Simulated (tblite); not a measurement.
Geometry relaxation of C$_{5}$H$_{11}$PSi

The run: geometry relaxation of C$_{5}$H$_{11}$PSi, SMILES C=CC(C=C)[SiH2]P. Method and program: GFN2-xTB geometry optimisation, gas phase (tblite 0.8.0).

It belongs to a series of runs on one base structure; here: constitutional isomer.

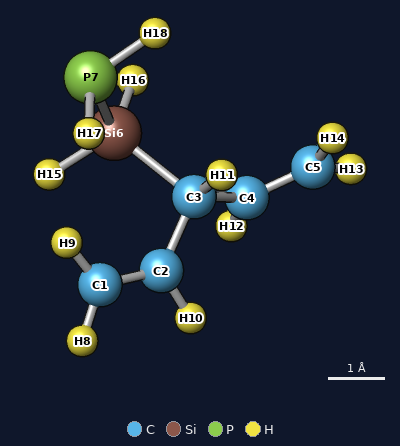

**Figure 1.** The structure as given in the input (ball-and-stick view, seen at a tilt; atoms are numbered from 1 in the order of the input). Bond lengths as drawn: C–C 1.32 to 1.51 Å, C–H 1.07 to 1.10 Å, C–Si 1.88 Å, H–P 1.45 to 1.46 Å, H–Si 1.45 to 1.46 Å and P–Si 2.21 Å.

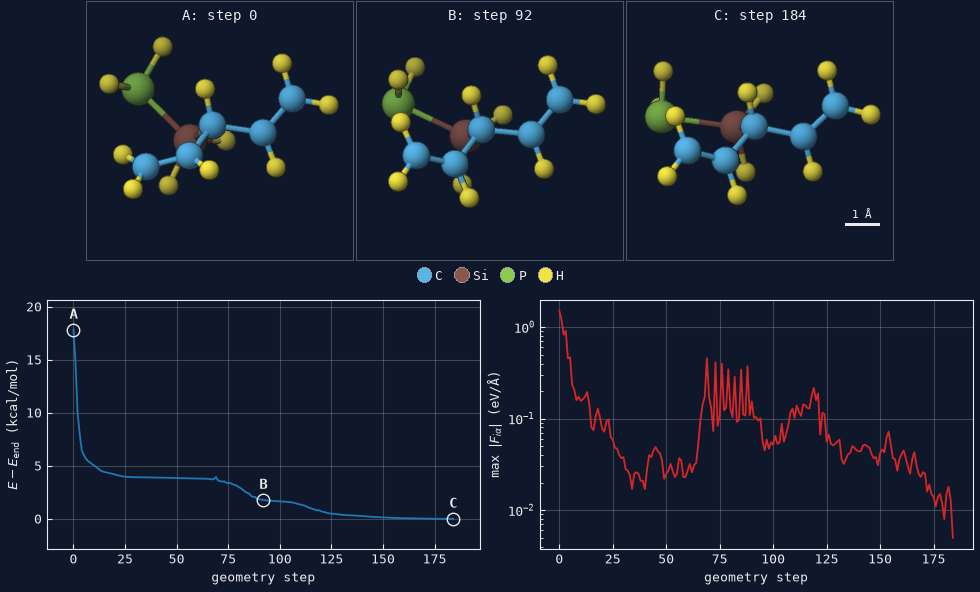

**Figure 2.** Frames of the relaxation (ball-and-stick view, seen at a tilt) above the curves, on which the letters mark them (steps are counted from 0).

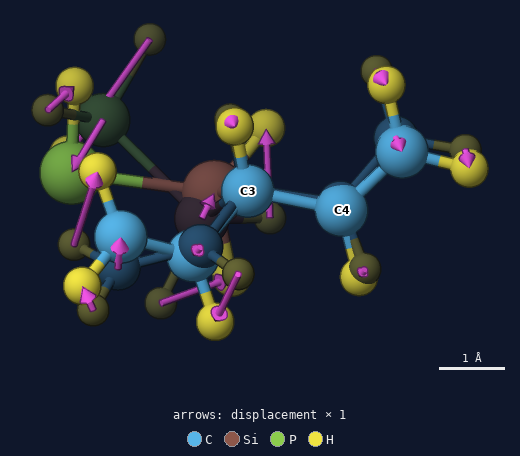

**Figure 3.** Start (faint) and end (solid) with the displacements as pink arrows, at true length (ball-and-stick view, seen at a tilt). The two geometries are laid on each other by the best rigid fit. H18 moves most after the best rigid fit: 2.37 Å. By element the largest moves are H 2.37 Å, P 1.01 Å, C 0.68 Å, Si 0.46 Å. Among the contacts that change: P7–H17 1.461 → 1.385 Å, P7–H18 1.448 → 1.383 Å, C3–Si6 1.884 → 1.930 Å, Si6–P7 2.211 → 2.238 Å. Among the angles that change: H17–P7–H18 105.3° → 92.3°, Si6–P7–H17 107.9° → 95.4°, Si6–P7–H18 105.5° → 94.5°. Over 184 geometry steps the energy falls by 17.8 kcal/mol. The largest force component goes from 1.5 to 0.005 eV/Å. (Atoms are counted from 1 in the order of the input.)

These pictures come from the run below.

### Input
```
{"job": {"kind": "relax", "xc": "GFN2-xTB", "basis": "xTB"}, "charge": 0, "multiplicity": 1}
C     -0.772200    -1.940900     1.095200
C      0.334800    -1.317900     0.735100
C      0.390700     0.034900     0.146500
C      1.709900     0.223600    -0.556200
C      2.428700     1.324400    -0.408400
Si    -1.033900     0.112700    -1.084200
P     -2.650400     1.208300    -0.048300
H     -0.682100    -2.919400     1.527600
H     -1.765300    -1.515000     0.980800
H      1.282600    -1.849000     0.912300
H      0.230900     0.854000     0.862700
H      2.101800    -0.583700    -1.174700
H      3.390800     1.438700    -0.916800
H      2.110900     2.167200     0.190600
H     -1.513500    -1.222400    -1.423700
H     -0.642400     0.800300    -2.295600
H     -2.788700     0.642200     1.291700
H     -2.141300     2.548400     0.153600
```

The first line tells a small driver script what to run in tblite; the rest is the geometry in Å.

Launch command:
```bash
OMP_NUM_THREADS=1 python <driver script> task.json out
```

### Log
```
step      E/eV     max force
  0    -556.72419    1.649
  1    -556.86272    1.262
  2    -557.06561    1.037
  3    -557.14920    0.997
  4    -557.21716    0.658
  5    -557.23629    0.531
  6    -557.25073    0.239
  7    -557.26023    0.224
  8    -557.26700    0.159
  9    -557.27339    0.177
 10    -557.27880    0.191
 11    -557.28536    0.223
 12    -557.29220    0.202
 13    -557.29864    0.247
 14    -557.30305    0.182
 15    -557.30547    0.093
 16    -557.30733    0.088
 17    -557.30913    0.120
 18    -557.31120    0.149
 19    -557.31355    0.120
 20    -557.31591    0.112
 21    -557.31809    0.113
 22    -557.32019    0.101
 23    -557.32223    0.106
 24    -557.32377    0.078
 25    -557.32463    0.063
 26    -557.32518    0.054
 27    -557.32573    0.051
 28    -557.32625    0.042
 29    -557.32661    0.043
 30    -557.32684    0.043
 31    -557.32701    0.031
 32    -557.32717    0.029
 33    -557.32729    0.026
 34    -557.32738    0.024
 35    -557.32748    0.029
 36    -557.32761    0.029
 37    -557.32776    0.033
 38    -557.32787    0.027
 39    -557.32795    0.021
 40    -557.32803    0.023
 41    -557.32816    0.033
 42    -557.32838    0.045
 43    -557.32866    0.048
 44    -557.32894    0.048
 45    -557.32920    0.052
 46    -557.32949    0.048
 47    -557.32980    0.043
 48    -557.33006    0.038
 49    -557.33024    0.031
 50    -557.33038    0.028
 51    -557.33055    0.031
 52    -557.33073    0.034
 53    -557.33090    0.029
 54    -557.33106    0.025
 55    -557.33121    0.033
 56    -557.33135    0.042
 57    -557.33147    0.036
 58    -557.33159    0.025
 59    -557.33173    0.030
 60    -557.33191    0.030
 61    -557.33211    0.037
 62    -557.33232    0.034
 63    -557.33251    0.043
 64    -557.33278    0.046
 65    -557.33326    0.057
 66    -557.33421    0.099
 67    -557.33583    0.150
 68    -557.33501    0.243
 69    -557.32585    0.542
 70    -557.33997    0.195
 71    -557.34249    0.149
 72    -557.34507    0.082
 73    -557.34376    0.495
 74    -557.34902    0.084
 75    -557.35095    0.113
 76    -557.35001    0.516
 77    -557.35548    0.129
 78    -557.35776    0.140
 79    -557.36096    0.503
 80    -557.36680    0.141
 81    -557.37120    0.116
 82    -557.37786    0.433
 83    -557.38469    0.123
 84    -557.39004    0.135
 85    -557.39300    0.460
 86    -557.40248    0.138
 87    -557.40779    0.124
 88    -557.40715    0.561
 89    -557.41578    0.114
 90    -557.41694    0.210
 91    -557.41859    0.148
 92    -557.41954    0.123
 93    -557.42127    0.105
 94    -557.42180    0.150
 95    -557.42231    0.086
 96    -557.42304    0.058
 97    -557.42369    0.082
 98    -557.42442    0.053
 99    -557.42500    0.065
100    -557.42552    0.054
101    -557.42605    0.074
102    -557.42665    0.061
103    -557.42737    0.059
104    -557.42802    0.092
105    -557.42876    0.078
106    -557.42984    0.085
107    -557.43207    0.099
108    -557.43429    0.139
109    -557.43669    0.149
110    -557.43894    0.122
111    -557.44042    0.153
112    -557.44318    0.120
113    -557.44695    0.128
114    -557.45103    0.157
115    -557.45372    0.140
116    -557.45620    0.138
117    -557.45942    0.133
118    -557.46221    0.187
119    -557.46153    0.217
120    -557.46653    0.214
121    -557.46830    0.213
122    -557.47019    0.073
123    -557.47293    0.136
124    -557.47471    0.133
125    -557.47597    0.079
126    -557.47659    0.074
127    -557.47713    0.072
128    -557.47832    0.060
129    -557.47924    0.071
130    -557.48046    0.077
131    -557.48137    0.060
132    -557.48192    0.045
133    -557.48224    0.040
134    -557.48252    0.039
135    -557.48292    0.044
136    -557.48347    0.045
137    -557.48416    0.051
138    -557.48470    0.055
139    -557.48513    0.051
140    -557.48555    0.048
141    -557.48615    0.054
142    -557.48701    0.066
143    -557.48798    0.061
144    -557.48872    0.057
145    -557.48917    0.052
146    -557.48951    0.043
147    -557.48985    0.040
148    -557.49025    0.043
149    -557.49049    0.038
150    -557.49078    0.047
151    -557.49107    0.047
152    -557.49146    0.055
153    -557.49197    0.076
154    -557.49260    0.079
155    -557.49315    0.052
156    -557.49350    0.056
157    -557.49370    0.050
158    -557.49388    0.037
159    -557.49407    0.041
160    -557.49422    0.050
161    -557.49440    0.053
162    -557.49458    0.039
163    -557.49476    0.031
164    -557.49494    0.034
165    -557.49513    0.039
166    -557.49536    0.049
167    -557.49559    0.034
168    -557.49583    0.030
169    -557.49605    0.025
170    -557.49625    0.033
171    -557.49642    0.033
172    -557.49654    0.020
173    -557.49661    0.022
174    -557.49667    0.018
175    -557.49673    0.019
176    -557.49678    0.016
177    -557.49682    0.020
178    -557.49685    0.020
179    -557.49687    0.014
180    -557.49689    0.010
181    -557.49691    0.016
182    -557.49693    0.019
183    -557.49695    0.013
184    -557.49696    0.006
```

### Trajectory as extended XYZ (Å, eV, eV/Å), 6 of the 185 frames kept, from step=0 to step=184
```
18
Properties=species:S:1:pos:R:3:forces:R:3 step=0 energy=-556.72419
C    -0.7722   -1.9409    1.0952   -0.0150  -0.1110   0.1530
C     0.3348   -1.3179    0.7351    0.3790  -0.5640   0.8660
C     0.3907    0.0349    0.1465    1.0790  -0.0790  -0.6370
C     1.7099    0.2236   -0.5562   -0.0130   0.4030   0.4800
C     2.4287    1.3244   -0.4084    0.5640   0.0650  -0.4030
Si   -1.0339    0.1127   -1.0842   -0.3120   0.1920  -0.2650
P    -2.6504    1.2083   -0.0483   -1.5040   0.6130   0.2870
H    -0.6821   -2.9194    1.5276   -0.3070  -0.1440   0.0880
H    -1.7653   -1.5150    0.9808    0.2820  -0.1880   0.1460
H     1.2826   -1.8490    0.9123   -0.3270   0.4130  -0.1890
H     0.2309    0.8540    0.8627    0.2710  -0.3630   0.1050
H     2.1018   -0.5837   -1.1747   -0.3730   0.1220   0.2220
H     3.3908    1.4387   -0.9168   -0.4390   0.0220   0.2410
H     2.1109    2.1672    0.1906    0.0030  -0.1790  -0.0540
H    -1.5135   -1.2224   -1.4237   -0.0860  -0.0210  -0.1360
H    -0.6424    0.8003   -2.2956    0.0080   0.2730  -0.2640
H    -2.7887    0.6422    1.2917    0.7670   0.8070  -0.9770
H    -2.1413    2.5484    0.1536    0.0240  -1.2580   0.3380
18
Properties=species:S:1:pos:R:3:forces:R:3 step=37 energy=-557.32776
C    -0.7105   -2.0103    1.2406   -0.0020   0.0020   0.0010
C     0.3630   -1.3858    0.7917    0.0070  -0.0150  -0.0090
C     0.3791   -0.0353    0.1388   -0.0140  -0.0180   0.0040
C     1.6766    0.2119   -0.5537   -0.0030   0.0040   0.0110
C     2.3944    1.3132   -0.4273    0.0000  -0.0040  -0.0040
Si   -1.0709    0.2115   -1.1220    0.0180  -0.0140  -0.0070
P    -2.8237    1.2608   -0.1851   -0.0060  -0.0060  -0.0080
H    -0.6436   -2.9687    1.7284   -0.0170   0.0250  -0.0130
H    -1.7005   -1.5904    1.1458    0.0210  -0.0090   0.0130
H     1.3358   -1.8488    0.9100   -0.0100   0.0010  -0.0100
H     0.2595    0.7215    0.9246    0.0010   0.0020  -0.0020
H     2.0095   -0.5850   -1.2055    0.0020  -0.0100   0.0010
H     3.3228    1.4561   -0.9522    0.0130   0.0050  -0.0170
H     2.0803    2.1217    0.2125    0.0030   0.0130   0.0150
H    -1.5217   -1.0819   -1.6440    0.0060   0.0060   0.0140
H    -0.6041    1.0584   -2.2261   -0.0040   0.0060   0.0120
H    -2.6449    0.7512    1.0880   -0.0020   0.0000   0.0010
H    -2.1099    2.4060    0.1236   -0.0120   0.0100  -0.0020
18
Properties=species:S:1:pos:R:3:forces:R:3 step=74 energy=-557.34902
C    -0.6704   -1.9384    1.4095   -0.0490  -0.0340  -0.0070
C     0.3158   -1.4523    0.6770    0.0160  -0.0090  -0.0550
C     0.3989   -0.0548    0.1478   -0.0070  -0.0080  -0.0160
C     1.7128    0.1947   -0.5103   -0.0010  -0.0110   0.0270
C     2.4283    1.2995   -0.4015   -0.0040   0.0040   0.0260
Si   -1.0226    0.2619   -1.1356   -0.0210   0.0140   0.0170
P    -2.9214    1.0394   -0.2098    0.0180  -0.0150   0.0090
H    -0.6687   -2.9618    1.7450   -0.0020   0.0270   0.0360
H    -1.5283   -1.3478    1.6948    0.0660   0.0060  -0.0030
H     1.1489   -2.0934    0.4093   -0.0830   0.0060   0.0100
H     0.2479    0.6539    0.9695    0.0710   0.0090  -0.0240
H     2.0760   -0.6173   -1.1282   -0.0360   0.0060   0.0010
H     3.3745    1.4141   -0.9031   -0.0350   0.0300   0.0020
H     2.1000    2.1303    0.2008    0.0100   0.0190   0.0160
H    -1.3381   -0.9843   -1.8363   -0.0120  -0.0250   0.0070
H    -0.5862    1.2772   -2.0983    0.0550   0.0150  -0.0310
H    -2.5846    0.8309    1.1144    0.0240  -0.0200  -0.0060
H    -2.4916    2.3547   -0.1564   -0.0110  -0.0150  -0.0090
18
Properties=species:S:1:pos:R:3:forces:R:3 step=110 energy=-557.43894
C    -0.4572   -1.8346    1.6922    0.0320   0.0080  -0.0800
C     0.1052   -1.4910    0.5460   -0.1010   0.0680  -0.0080
C     0.3754   -0.0888    0.1272    0.0060   0.0260   0.0250
C     1.7199    0.1082   -0.4764   -0.0340   0.0130  -0.0420
C     2.4532    1.1941   -0.3060    0.0220   0.0090  -0.0470
Si   -0.9349    0.4226   -1.1996   -0.0240   0.1020   0.0090
P    -2.9453    0.6141   -0.2236   -0.0170  -0.0760   0.0530
H    -0.6684   -2.8608    1.9375    0.0100  -0.0040   0.0240
H    -0.7244   -1.0990    2.4323   -0.0180   0.0090   0.0330
H     0.3597   -2.2445   -0.1851    0.0560  -0.0720  -0.0240
H     0.2634    0.5788    0.9862   -0.0100   0.0160   0.0210
H     2.0637   -0.6848   -1.1279   -0.0040  -0.0050   0.0320
H     3.3986    1.3207   -0.8017    0.0780  -0.0040   0.0180
H     2.1353    2.0103    0.3231   -0.0160  -0.0510   0.0080
H    -1.0148   -0.5703   -2.2713   -0.0330  -0.0900   0.0100
H    -0.5115    1.6826   -1.8189    0.0660   0.0620   0.0140
H    -2.4707    1.0373    1.0077    0.0000   0.0020  -0.0460
H    -3.1559    1.9112   -0.6534   -0.0120  -0.0160  -0.0010
18
Properties=species:S:1:pos:R:3:forces:R:3 step=147 energy=-557.48985
C    -0.4256   -1.7399    1.7127    0.0140  -0.0070   0.0000
C     0.0792   -1.3995    0.5399   -0.0190   0.0300  -0.0140
C     0.4190   -0.0040    0.1441    0.0240   0.0100  -0.0090
C     1.7399    0.0842   -0.5351    0.0090  -0.0060  -0.0060
C     2.6430    1.0219   -0.3090   -0.0130   0.0090   0.0000
Si   -0.9360    0.6302   -1.0733    0.0180  -0.0240   0.0060
P    -2.9299    0.2783   -0.1223   -0.0040   0.0120   0.0120
H    -0.6759   -2.7589    1.9522   -0.0060  -0.0010   0.0050
H    -0.5951   -1.0107    2.4884   -0.0260   0.0020  -0.0020
H     0.2528   -2.1510   -0.2202    0.0010   0.0030   0.0130
H     0.4147    0.6436    1.0264    0.0020  -0.0240  -0.0050
H     1.9314   -0.6886   -1.2685    0.0020   0.0070   0.0050
H     3.5842    1.0488   -0.8328   -0.0370   0.0030   0.0150
H     2.4756    1.8047    0.4140    0.0160  -0.0240  -0.0120
H    -0.9367   -0.1621   -2.3088    0.0310   0.0070  -0.0040
H    -0.6187    2.0251   -1.4055   -0.0090   0.0190  -0.0200
H    -2.8302    1.2984    0.8100    0.0070  -0.0070  -0.0190
H    -3.6005    1.0859   -1.0240   -0.0110  -0.0110   0.0360
18
Properties=species:S:1:pos:R:3:forces:R:3 step=184 energy=-557.49696
C    -0.5421   -1.7145    1.6450    0.0000   0.0020  -0.0010
C     0.1145   -1.3956    0.5424    0.0000   0.0020   0.0010
C     0.4506   -0.0024    0.1379   -0.0020   0.0020  -0.0020
C     1.7651    0.1036   -0.5458    0.0010  -0.0010   0.0010
C     2.6561    1.0524   -0.3192   -0.0030  -0.0010  -0.0030
Si   -0.9291    0.5897   -1.0749    0.0050   0.0010   0.0010
P    -2.8709    0.2559   -0.0144    0.0000  -0.0030   0.0020
H    -0.7885   -2.7335    1.8882    0.0010  -0.0030   0.0010
H    -0.8518   -0.9660    2.3571    0.0010   0.0030  -0.0050
H     0.4184   -2.1669   -0.1537    0.0000  -0.0020   0.0010
H     0.4333    0.6519    1.0143    0.0010  -0.0010  -0.0010
H     1.9613   -0.6586   -1.2887   -0.0010  -0.0020   0.0000
H     3.5894    1.0994   -0.8532    0.0030  -0.0010   0.0030
H     2.4876    1.8230    0.4152   -0.0010   0.0030   0.0000
H    -0.9398   -0.2472   -2.2795   -0.0020  -0.0010  -0.0040
H    -0.6426    1.9746   -1.4747    0.0000   0.0000   0.0030
H    -2.7132    1.3035    0.8784   -0.0030  -0.0010  -0.0010
H    -3.6070    1.0371   -0.8860    0.0010   0.0020   0.0030
```

### Summary

- outcome: converged
- total energy: −557.4970 eV
- hardware: 1 CPU thread, shared host
- wall time: 2.5 s
- peak memory: 0.18 GiB

Hardware used: one thread of Arm Neoverse N1. The machine was shared with other jobs.
